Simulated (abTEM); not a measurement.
# K₂Te: tilting the beam through the 220 reflection

K₂Te in the cubic space group Fm3̄m, a = 8.230 Å. A beam of 200 keV electrons is tilted in steps through the Bragg condition of 220 (1.0 on the axis, a tilt of 4.31 mrad), in a multislice simulation (abTEM) with the atoms at rest. It is also turned 55 mrad off the zone axis [001], so that at the Bragg condition 81 % or more of the intensity stays in the row of reflections through the direct beam and 220.

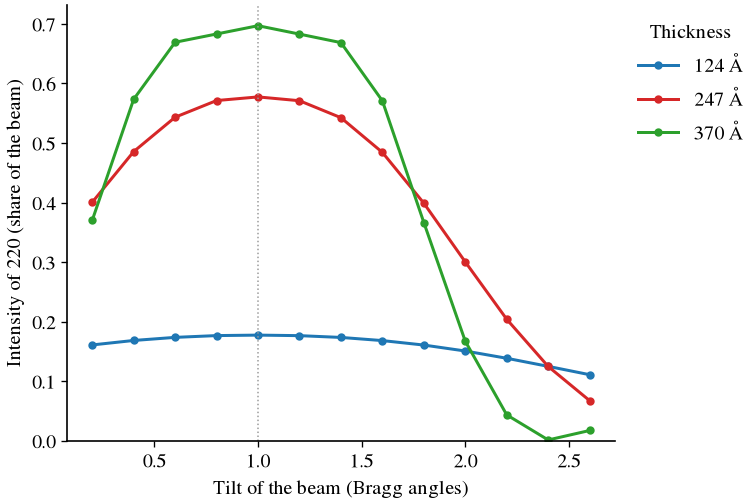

Behind 124 Å the curve is a single broad hump of 18 %. Behind 370 Å the highest value shown is 70 %, at the Bragg condition.

Run time: 95 s on 1 thread of Intel Xeon at 2.80GHz (Skylake/Cascade Lake), shared host (abTEM, rocking curves, K2Te).
